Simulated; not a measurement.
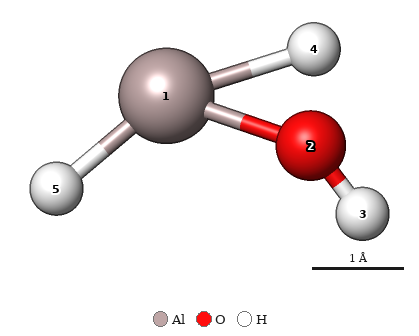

Fig. 1: The starting structure (ball-and-stick view, seen at a tilt; atoms are numbered from 1 in the order of the input). Sticks mark near contacts. Bond lengths as drawn: Al–H 1.60 to 1.71 Å, Al–O 1.82 Å and H–O 0.95 Å.

# AlH₃O: molecular dynamics (part 1 of 5)

The run: molecular dynamics of AlH₃O. Method and program: RHF/def2-TZVP.

It belongs to a series of runs on one base structure; here: dynamics from the highest image of the converged band. Figures and captions count atoms from 1; the log counts them from 0 in places.

## Log
```
Engine: dft, aarch64-unknown-linux-gnu
Functional definition: HF
  exchange = exact_x
  correlation = 0
631 factors; their error is unknown
mean field evaluation 1: about -8662.7609 eV, gradient 3.8e1 eV
mean field evaluation 2: about -8664.0055 eV, gradient 3.2e1 eV
mean field evaluation 4: about -8665.7132 eV, gradient 6.0e-1 eV
mean field evaluation 8: about -8665.8049 eV, gradient 3.2e-1 eV
mean field -8665.80511419 eV, -318.4624640528 hartree, gradient 7.8e-6 eV, S^2 0.000000; 0 other end points of the search recorded, 0 dependent functions left out
the calculation of the forces begins
reference -8665.80511419 eV, -318.4624640528 hartree; 12, 12 occupied and 74, 74 virtual orbitals, 631 factors
md step     0: t =     0.00 fs  T =   300.0 K  F+E_penalty+E_count = -8665.80511419 eV  E_kin = 0.116334 eV  conserved = -8665.68878019 eV  (34 SCF iters)
these checks for a lower state are left out or cut short: starts, cluster_reference, orbital_swaps, neighbouring_geometries, increment
631 factors; their error is unknown
mean field evaluation 16: about -8665.7164 eV, gradient 1.6e-3 eV
mean field -8665.80358353 eV, -318.4624078022 hartree, gradient 2.6e-5 eV, S^2 0.000000; 0 other end points of the search recorded, 0 dependent functions left out
the calculation of the forces begins
reference -8665.80358353 eV, -318.4624078022 hartree; 12, 12 occupied and 74, 74 virtual orbitals, 631 factors
md step     1: t =     0.50 fs  T =   296.2 K  F+E_penalty+E_count = -8665.80358353 eV  E_kin = 0.114846 eV  conserved = -8665.68873723 eV  (32 SCF iters)
[... from here on the SCF iterations and repeated set-up lines of each step are left out, up to the last step ...]
md step     2: t =     1.00 fs  T =   286.6 K  F+E_penalty+E_count = -8665.79979358 eV  E_kin = 0.111137 eV  conserved = -8665.68865697 eV  (32 SCF iters)
md step     3: t =     1.50 fs  T =   274.3 K  F+E_penalty+E_count = -8665.79493059 eV  E_kin = 0.106354 eV  conserved = -8665.68857644 eV  (32 SCF iters)
md step     4: t =     2.00 fs  T =   262.2 K  F+E_penalty+E_count = -8665.79020934 eV  E_kin = 0.101681 eV  conserved = -8665.68852880 eV  (32 SCF iters)
md step     5: t =     2.50 fs  T =   252.3 K  F+E_penalty+E_count = -8665.78637617 eV  E_kin = 0.097855 eV  conserved = -8665.68852138 eV  (32 SCF iters)
md step     6: t =     3.00 fs  T =   245.2 K  F+E_penalty+E_count = -8665.78359708 eV  E_kin = 0.095066 eV  conserved = -8665.68853146 eV  (32 SCF iters)
md step     7: t =     3.50 fs  T =   240.5 K  F+E_penalty+E_count = -8665.78179330 eV  E_kin = 0.093270 eV  conserved = -8665.68852308 eV  (31 SCF iters)
md step     8: t =     4.00 fs  T =   239.1 K  F+E_penalty+E_count = -8665.78117882 eV  E_kin = 0.092709 eV  conserved = -8665.68846993 eV  (31 SCF iters)
md step     9: t =     4.50 fs  T =   243.2 K  F+E_penalty+E_count = -8665.78266038 eV  E_kin = 0.094293 eV  conserved = -8665.68836689 eV  (31 SCF iters)
md step    10: t =     5.00 fs  T =   257.1 K  F+E_penalty+E_count = -8665.78792054 eV  E_kin = 0.099695 eV  conserved = -8665.68822554 eV  (32 SCF iters)
md step    11: t =     5.50 fs  T =   286.7 K  F+E_penalty+E_count = -8665.79924438 eV  E_kin = 0.111183 eV  conserved = -8665.68806092 eV  (32 SCF iters)
md step    12: t =     6.00 fs  T =   338.9 K  F+E_penalty+E_count = -8665.81929125 eV  E_kin = 0.131412 eV  conserved = -8665.68787929 eV  (31 SCF iters)
md step    13: t =     6.50 fs  T =   421.2 K  F+E_penalty+E_count = -8665.85100638 eV  E_kin = 0.163332 eV  conserved = -8665.68767401 eV  (31 SCF iters)
md step    14: t =     7.00 fs  T =   542.3 K  F+E_penalty+E_count = -8665.89774624 eV  E_kin = 0.210311 eV  conserved = -8665.68743556 eV  (30 SCF iters)
md step    15: t =     7.50 fs  T =   712.5 K  F+E_penalty+E_count = -8665.96347488 eV  E_kin = 0.276289 eV  conserved = -8665.68718568 eV  (30 SCF iters)
md step    16: t =     8.00 fs  T =   942.5 K  F+E_penalty+E_count = -8666.05252904 eV  E_kin = 0.365480 eV  conserved = -8665.68704935 eV  (30 SCF iters)
md step    17: t =     8.50 fs  T =  1239.2 K  F+E_penalty+E_count = -8666.16790321 eV  E_kin = 0.480534 eV  conserved = -8665.68736896 eV  (30 SCF iters)
md step    18: t =     9.00 fs  T =  1592.9 K  F+E_penalty+E_count = -8666.30648465 eV  E_kin = 0.617693 eV  conserved = -8665.68879148 eV  (30 SCF iters)
md step    19: t =     9.50 fs  T =  1955.5 K  F+E_penalty+E_count = -8666.45034305 eV  E_kin = 0.758296 eV  conserved = -8665.69204707 eV  (30 SCF iters)
md step    20: t =    10.00 fs  T =  2221.2 K  F+E_penalty+E_count = -8666.55815859 eV  E_kin = 0.861328 eV  conserved = -8665.69683075 eV  (30 SCF iters)
md step    21: t =    10.50 fs  T =  2254.1 K  F+E_penalty+E_count = -8666.57374202 eV  E_kin = 0.874086 eV  conserved = -8665.69965630 eV  (53 SCF iters)
md step    22: t =    11.00 fs  T =  2023.3 K  F+E_penalty+E_count = -8666.47889442 eV  E_kin = 0.784586 eV  conserved = -8665.69430878 eV  (31 SCF iters)
md step    23: t =    11.50 fs  T =  1776.3 K  F+E_penalty+E_count = -8666.37116440 eV  E_kin = 0.688804 eV  conserved = -8665.68236032 eV  (31 SCF iters)
md step    24: t =    12.00 fs  T =  1910.7 K  F+E_penalty+E_count = -8666.42124741 eV  E_kin = 0.740920 eV  conserved = -8665.68032714 eV  (29 SCF iters)
md step    25: t =    12.50 fs  T =  2480.1 K  F+E_penalty+E_count = -8666.65444853 eV  E_kin = 0.961738 eV  conserved = -8665.69271058 eV  (32 SCF iters)
md step    26: t =    13.00 fs  T =  3081.6 K  F+E_penalty+E_count = -8666.89747991 eV  E_kin = 1.194973 eV  conserved = -8665.70250652 eV  (31 SCF iters)
md step    27: t =    13.50 fs  T =  3339.7 K  F+E_penalty+E_count = -8666.99730468 eV  E_kin = 1.295083 eV  conserved = -8665.70222151 eV  (31 SCF iters)
md step    28: t =    14.00 fs  T =  3204.5 K  F+E_penalty+E_count = -8666.93964821 eV  E_kin = 1.242622 eV  conserved = -8665.69702612 eV  (31 SCF iters)
md step    29: t =    14.50 fs  T =  2833.5 K  F+E_penalty+E_count = -8666.79070459 eV  E_kin = 1.098781 eV  conserved = -8665.69192405 eV  (31 SCF iters)
md step    30: t =    15.00 fs  T =  2412.4 K  F+E_penalty+E_count = -8666.62395347 eV  E_kin = 0.935490 eV  conserved = -8665.68846377 eV  (32 SCF iters)
md step    31: t =    15.50 fs  T =  2078.0 K  F+E_penalty+E_count = -8666.49230311 eV  E_kin = 0.805812 eV  conserved = -8665.68649065 eV  (32 SCF iters)
md step    32: t =    16.00 fs  T =  1912.5 K  F+E_penalty+E_count = -8666.42717458 eV  E_kin = 0.741634 eV  conserved = -8665.68554036 eV  (32 SCF iters)
md step    33: t =    16.50 fs  T =  1956.8 K  F+E_penalty+E_count = -8666.44412222 eV  E_kin = 0.758805 eV  conserved = -8665.68531756 eV  (32 SCF iters)
md step    34: t =    17.00 fs  T =  2220.4 K  F+E_penalty+E_count = -8666.54682286 eV  E_kin = 0.861023 eV  conserved = -8665.68579994 eV  (31 SCF iters)
md step    35: t =    17.50 fs  T =  2682.0 K  F+E_penalty+E_count = -8666.72731063 eV  E_kin = 1.040042 eV  conserved = -8665.68726821 eV  (31 SCF iters)
md step    36: t =    18.00 fs  T =  3279.2 K  F+E_penalty+E_count = -8666.96193048 eV  E_kin = 1.271626 eV  conserved = -8665.69030494 eV  (30 SCF iters)
md step    37: t =    18.50 fs  T =  3888.9 K  F+E_penalty+E_count = -8667.20353149 eV  E_kin = 1.508020 eV  conserved = -8665.69551152 eV  (30 SCF iters)
md step    38: t =    19.00 fs  T =  4315.1 K  F+E_penalty+E_count = -8667.37550723 eV  E_kin = 1.673306 eV  conserved = -8665.70220148 eV  (30 SCF iters)
md step    39: t =    19.50 fs  T =  4340.0 K  F+E_penalty+E_count = -8667.38852559 eV  E_kin = 1.682976 eV  conserved = -8665.70554947 eV  (30 SCF iters)
md step    40: t =    20.00 fs  T =  3919.3 K  F+E_penalty+E_count = -8667.21667005 eV  E_kin = 1.519817 eV  conserved = -8665.69685306 eV  (30 SCF iters)
md step    41: t =    20.50 fs  T =  3426.6 K  F+E_penalty+E_count = -8667.00789745 eV  E_kin = 1.328753 eV  conserved = -8665.67914434 eV  (30 SCF iters)
md step    42: t =    21.00 fs  T =  3437.7 K  F+E_penalty+E_count = -8667.01061025 eV  E_kin = 1.333070 eV  conserved = -8665.67754057 eV  (29 SCF iters)
md step    43: t =    21.50 fs  T =  3999.0 K  F+E_penalty+E_count = -8667.24562609 eV  E_kin = 1.550735 eV  conserved = -8665.69489072 eV  (30 SCF iters)
md step    44: t =    22.00 fs  T =  4555.6 K  F+E_penalty+E_count = -8667.47209585 eV  E_kin = 1.766569 eV  conserved = -8665.70552656 eV  (30 SCF iters)
md step    45: t =    22.50 fs  T =  4677.6 K  F+E_penalty+E_count = -8667.51702692 eV  E_kin = 1.813880 eV  conserved = -8665.70314679 eV  (29 SCF iters)
md step    46: t =    23.00 fs  T =  4371.1 K  F+E_penalty+E_count = -8667.39134498 eV  E_kin = 1.695031 eV  conserved = -8665.69631416 eV  (31 SCF iters)
md step    47: t =    23.50 fs  T =  3855.0 K  F+E_penalty+E_count = -8667.18554986 eV  E_kin = 1.494897 eV  conserved = -8665.69065257 eV  (31 SCF iters)
md step    48: t =    24.00 fs  T =  3341.6 K  F+E_penalty+E_count = -8666.98305379 eV  E_kin = 1.295815 eV  conserved = -8665.68723864 eV  (29 SCF iters)
md step    49: t =    24.50 fs  T =  2969.7 K  F+E_penalty+E_count = -8666.83713834 eV  E_kin = 1.151593 eV  conserved = -8665.68554579 eV  (29 SCF iters)
md step    50: t =    25.00 fs  T =  2811.6 K  F+E_penalty+E_count = -8666.77528749 eV  E_kin = 1.090298 eV  conserved = -8665.68498986 eV  (29 SCF iters)
md step    51: t =    25.50 fs  T =  2891.9 K  F+E_penalty+E_count = -8666.80675945 eV  E_kin = 1.121427 eV  conserved = -8665.68533246 eV  (30 SCF iters)
md step    52: t =    26.00 fs  T =  3195.5 K  F+E_penalty+E_count = -8666.92590481 eV  E_kin = 1.239169 eV  conserved = -8665.68673587 eV  (30 SCF iters)
md step    53: t =    26.50 fs  T =  3662.3 K  F+E_penalty+E_count = -8667.10990323 eV  E_kin = 1.420166 eV  conserved = -8665.68973716 eV  (29 SCF iters)
md step    54: t =    27.00 fs  T =  4169.0 K  F+E_penalty+E_count = -8667.31162233 eV  E_kin = 1.616645 eV  conserved = -8665.69497687 eV  (28 SCF iters)
md step    55: t =    27.50 fs  T =  4515.2 K  F+E_penalty+E_count = -8667.45291400 eV  E_kin = 1.750916 eV  conserved = -8665.70199783 eV  (28 SCF iters)
md step    56: t =    28.00 fs  T =  4464.9 K  F+E_penalty+E_count = -8667.43783534 eV  E_kin = 1.731394 eV  conserved = -8665.70644138 eV  (29 SCF iters)
md step    57: t =    28.50 fs  T =  3929.4 K  F+E_penalty+E_count = -8667.22319794 eV  E_kin = 1.523753 eV  conserved = -8665.69944528 eV  (51 SCF iters)
md step    58: t =    29.00 fs  T =  3232.5 K  F+E_penalty+E_count = -8666.93507803 eV  E_kin = 1.253491 eV  conserved = -8665.68158694 eV  (28 SCF iters)
md step    59: t =    29.50 fs  T =  2971.5 K  F+E_penalty+E_count = -8666.82908916 eV  E_kin = 1.152284 eV  conserved = -8665.67680494 eV  (28 SCF iters)
md step    60: t =    30.00 fs  T =  3297.6 K  F+E_penalty+E_count = -8666.97116361 eV  E_kin = 1.278754 eV  conserved = -8665.69240981 eV  (28 SCF iters)
md step    61: t =    30.50 fs  T =  3720.0 K  F+E_penalty+E_count = -8667.14636772 eV  E_kin = 1.442524 eV  conserved = -8665.70384417 eV  (28 SCF iters)
md step    62: t =    31.00 fs  T =  3786.0 K  F+E_penalty+E_count = -8667.17056834 eV  E_kin = 1.468135 eV  conserved = -8665.70243379 eV  (28 SCF iters)
md step    63: t =    31.50 fs  T =  3459.7 K  F+E_penalty+E_count = -8667.03762708 eV  E_kin = 1.341609 eV  conserved = -8665.69601795 eV  (29 SCF iters)
md step    64: t =    32.00 fs  T =  2935.8 K  F+E_penalty+E_count = -8666.82893502 eV  E_kin = 1.138448 eV  conserved = -8665.69048715 eV  (29 SCF iters)
md step    65: t =    32.50 fs  T =  2416.7 K  F+E_penalty+E_count = -8666.62428319 eV  E_kin = 0.937163 eV  conserved = -8665.68712059 eV  (29 SCF iters)
md step    66: t =    33.00 fs  T =  2037.6 K  F+E_penalty+E_count = -8666.47555803 eV  E_kin = 0.790127 eV  conserved = -8665.68543094 eV  (30 SCF iters)
md step    67: t =    33.50 fs  T =  1870.2 K  F+E_penalty+E_count = -8666.41004794 eV  E_kin = 0.725236 eV  conserved = -8665.68481180 eV  (29 SCF iters)
md step    68: t =    34.00 fs  T =  1942.1 K  F+E_penalty+E_count = -8666.43809903 eV  E_kin = 0.753114 eV  conserved = -8665.68498519 eV  (29 SCF iters)
md step    69: t =    34.50 fs  T =  2245.7 K  F+E_penalty+E_count = -8666.55690026 eV  E_kin = 0.870835 eV  conserved = -8665.68606534 eV  (30 SCF iters)
md step    70: t =    35.00 fs  T =  2734.2 K  F+E_penalty+E_count = -8666.74883631 eV  E_kin = 1.060277 eV  conserved = -8665.68855970 eV  (29 SCF iters)
md step    71: t =    35.50 fs  T =  3304.3 K  F+E_penalty+E_count = -8666.97458806 eV  E_kin = 1.281358 eV  conserved = -8665.69322987 eV  (29 SCF iters)
md step    72: t =    36.00 fs  T =  3775.3 K  F+E_penalty+E_count = -8667.16422277 eV  E_kin = 1.463987 eV  conserved = -8665.70023534 eV  (29 SCF iters)
md step    73: t =    36.50 fs  T =  3906.0 K  F+E_penalty+E_count = -8667.22120984 eV  E_kin = 1.514686 eV  conserved = -8665.70652340 eV  (29 SCF iters)
md step    74: t =    37.00 fs  T =  3542.8 K  F+E_penalty+E_count = -8667.07701837 eV  E_kin = 1.373823 eV  conserved = -8665.70319516 eV  (29 SCF iters)
md step    75: t =    37.50 fs  T =  2918.1 K  F+E_penalty+E_count = -8666.81677840 eV  E_kin = 1.131565 eV  conserved = -8665.68521343 eV  (30 SCF iters)
md step    76: t =    38.00 fs  T =  2679.2 K  F+E_penalty+E_count = -8666.71319871 eV  E_kin = 1.038951 eV  conserved = -8665.67424772 eV  (29 SCF iters)
md step    77: t =    38.50 fs  T =  3161.9 K  F+E_penalty+E_count = -8666.91546452 eV  E_kin = 1.226131 eV  conserved = -8665.68933379 eV  (29 SCF iters)
md step    78: t =    39.00 fs  T =  3889.5 K  F+E_penalty+E_count = -8667.21400477 eV  E_kin = 1.508257 eV  conserved = -8665.70574808 eV  (29 SCF iters)
md step    79: t =    39.50 fs  T =  4241.6 K  F+E_penalty+E_count = -8667.35137955 eV  E_kin = 1.644810 eV  conserved = -8665.70657002 eV  (28 SCF iters)
md step    80: t =    40.00 fs  T =  4074.9 K  F+E_penalty+E_count = -8667.27954396 eV  E_kin = 1.580176 eV  conserved = -8665.69936765 eV  (28 SCF iters)
md step    81: t =    40.50 fs  T =  3590.2 K  F+E_penalty+E_count = -8667.08456074 eV  E_kin = 1.392208 eV  conserved = -8665.69235295 eV  (29 SCF iters)
md step    82: t =    41.00 fs  T =  3037.8 K  F+E_penalty+E_count = -8666.86587947 eV  E_kin = 1.178015 eV  conserved = -8665.68786421 eV  (29 SCF iters)
md step    83: t =    41.50 fs  T =  2595.4 K  F+E_penalty+E_count = -8666.69197087 eV  E_kin = 1.006429 eV  conserved = -8665.68554151 eV  (31 SCF iters)
md step    84: t =    42.00 fs  T =  2360.4 K  F+E_penalty+E_count = -8666.59996592 eV  E_kin = 0.915310 eV  conserved = -8665.68465575 eV  (31 SCF iters)
md step    85: t =    42.50 fs  T =  2371.5 K  F+E_penalty+E_count = -8666.60443610 eV  E_kin = 0.919612 eV  conserved = -8665.68482370 eV  (31 SCF iters)
md step    86: t =    43.00 fs  T =  2621.1 K  F+E_penalty+E_count = -8666.70255664 eV  E_kin = 1.016420 eV  conserved = -8665.68613639 eV  (31 SCF iters)
md step    87: t =    43.50 fs  T =  3052.5 K  F+E_penalty+E_count = -8666.87284652 eV  E_kin = 1.183703 eV  conserved = -8665.68914347 eV  (30 SCF iters)
md step    88: t =    44.00 fs  T =  3541.7 K  F+E_penalty+E_count = -8667.06795319 eV  E_kin = 1.373383 eV  conserved = -8665.69457050 eV  (31 SCF iters)
md step    89: t =    44.50 fs  T =  3881.4 K  F+E_penalty+E_count = -8667.20714653 eV  E_kin = 1.505124 eV  conserved = -8665.70202235 eV  (30 SCF iters)
md step    90: t =    45.00 fs  T =  3824.4 K  F+E_penalty+E_count = -8667.18986866 eV  E_kin = 1.483025 eV  conserved = -8665.70684350 eV  (29 SCF iters)
md step    91: t =    45.50 fs  T =  3283.6 K  F+E_penalty+E_count = -8666.97256472 eV  E_kin = 1.273324 eV  conserved = -8665.69924088 eV  (30 SCF iters)
md step    92: t =    46.00 fs  T =  2624.2 K  F+E_penalty+E_count = -8666.69760737 eV  E_kin = 1.017604 eV  conserved = -8665.68000383 eV  (53 SCF iters)
md step    93: t =    46.50 fs  T =  2494.8 K  F+E_penalty+E_count = -8666.64359513 eV  E_kin = 0.967418 eV  conserved = -8665.67617719 eV  (31 SCF iters)
md step    94: t =    47.00 fs  T =  3013.9 K  F+E_penalty+E_count = -8666.86292127 eV  E_kin = 1.168733 eV  conserved = -8665.69418841 eV  (31 SCF iters)
md step    95: t =    47.50 fs  T =  3601.4 K  F+E_penalty+E_count = -8667.10245990 eV  E_kin = 1.396554 eV  conserved = -8665.70590548 eV  (30 SCF iters)
md step    96: t =    48.00 fs  T =  3770.5 K  F+E_penalty+E_count = -8667.16561848 eV  E_kin = 1.462123 eV  conserved = -8665.70349532 eV  (30 SCF iters)
md step    97: t =    48.50 fs  T =  3506.1 K  F+E_penalty+E_count = -8667.05596415 eV  E_kin = 1.359602 eV  conserved = -8665.69636208 eV  (29 SCF iters)
md step    98: t =    49.00 fs  T =  3026.8 K  F+E_penalty+E_count = -8666.86436555 eV  E_kin = 1.173723 eV  conserved = -8665.69064263 eV  (31 SCF iters)
md step    99: t =    49.50 fs  T =  2543.2 K  F+E_penalty+E_count = -8666.67351811 eV  E_kin = 0.986186 eV  conserved = -8665.68733173 eV  (31 SCF iters)
md step   100: t =    50.00 fs  T =  2189.1 K  F+E_penalty+E_count = -8666.53459095 eV  E_kin = 0.848895 eV  conserved = -8665.68569592 eV  (30 SCF iters)
md step   101: t =    50.50 fs  T =  2034.5 K  F+E_penalty+E_count = -8666.47397402 eV  E_kin = 0.788920 eV  conserved = -8665.68505362 eV  (31 SCF iters)
md step   102: t =    51.00 fs  T =  2106.7 K  F+E_penalty+E_count = -8666.50213916 eV  E_kin = 0.816952 eV  conserved = -8665.68518725 eV  (31 SCF iters)
md step   103: t =    51.50 fs  T =  2399.0 K  F+E_penalty+E_count = -8666.61661365 eV  E_kin = 0.930281 eV  conserved = -8665.68633256 eV  (30 SCF iters)
md step   104: t =    52.00 fs  T =  2861.1 K  F+E_penalty+E_count = -8666.79858148 eV  E_kin = 1.109474 eV  conserved = -8665.68910734 eV  (30 SCF iters)
md step   105: t =    52.50 fs  T =  3378.9 K  F+E_penalty+E_count = -8667.00453156 eV  E_kin = 1.310277 eV  conserved = -8665.69425461 eV  (29 SCF iters)
md step   106: t =    53.00 fs  T =  3756.6 K  F+E_penalty+E_count = -8667.15824638 eV  E_kin = 1.456752 eV  conserved = -8665.70149429 eV  (29 SCF iters)
md step   107: t =    53.50 fs  T =  3754.1 K  F+E_penalty+E_count = -8667.16236155 eV  E_kin = 1.455773 eV  conserved = -8665.70658864 eV  (30 SCF iters)
md step   108: t =    54.00 fs  T =  3274.1 K  F+E_penalty+E_count = -8666.96963697 eV  E_kin = 1.269635 eV  conserved = -8665.70000222 eV  (29 SCF iters)
md step   109: t =    54.50 fs  T =  2656.0 K  F+E_penalty+E_count = -8666.71091418 eV  E_kin = 1.029937 eV  conserved = -8665.68097741 eV  (28 SCF iters)
md step   110: t =    55.00 fs  T =  2554.6 K  F+E_penalty+E_count = -8666.66614685 eV  E_kin = 0.990630 eV  conserved = -8665.67551644 eV  (29 SCF iters)
md step   111: t =    55.50 fs  T =  3135.2 K  F+E_penalty+E_count = -8666.90918570 eV  E_kin = 1.215778 eV  conserved = -8665.69340747 eV  (29 SCF iters)
md step   112: t =    56.00 fs  T =  3820.0 K  F+E_penalty+E_count = -8667.18793716 eV  E_kin = 1.481326 eV  conserved = -8665.70661084 eV  (30 SCF iters)
md step   113: t =    56.50 fs  T =  4073.4 K  F+E_penalty+E_count = -8667.28447395 eV  E_kin = 1.579572 eV  conserved = -8665.70490212 eV  (30 SCF iters)
md step   114: t =    57.00 fs  T =  3849.2 K  F+E_penalty+E_count = -8667.19018190 eV  E_kin = 1.492629 eV  conserved = -8665.69755248 eV  (29 SCF iters)
md step   115: t =    57.50 fs  T =  3368.9 K  F+E_penalty+E_count = -8666.99777960 eV  E_kin = 1.306408 eV  conserved = -8665.69137119 eV  (29 SCF iters)
md step   116: t =    58.00 fs  T =  2860.0 K  F+E_penalty+E_count = -8666.79673933 eV  E_kin = 1.109069 eV  conserved = -8665.68767076 eV  (29 SCF iters)
md step   117: t =    58.50 fs  T =  2472.5 K  F+E_penalty+E_count = -8666.64456458 eV  E_kin = 0.958801 eV  conserved = -8665.68576372 eV  (30 SCF iters)
md step   118: t =    59.00 fs  T =  2288.2 K  F+E_penalty+E_count = -8666.57228340 eV  E_kin = 0.887315 eV  conserved = -8665.68496849 eV  (31 SCF iters)
md step   119: t =    59.50 fs  T =  2341.3 K  F+E_penalty+E_count = -8666.59303899 eV  E_kin = 0.907924 eV  conserved = -8665.68511478 eV  (31 SCF iters)
md step   120: t =    60.00 fs  T =  2624.5 K  F+E_penalty+E_count = -8666.70426987 eV  E_kin = 1.017718 eV  conserved = -8665.68655165 eV  (30 SCF iters)
md step   121: t =    60.50 fs  T =  3075.6 K  F+E_penalty+E_count = -8666.88270846 eV  E_kin = 1.192667 eV  conserved = -8665.69004194 eV  (30 SCF iters)
```

Timing: the run behind this (5 atoms in its input) took 1.7 min of wall time on one thread of Arm Neoverse V1, with a peak memory of 0.11 GiB. The command was `dft run input.yaml --threads 1 --pin off --max-ram 2048MiB --backend cpu --events-out ev --progress --plain --runs-dir out`. The host was shared with other jobs. The program was a development build.
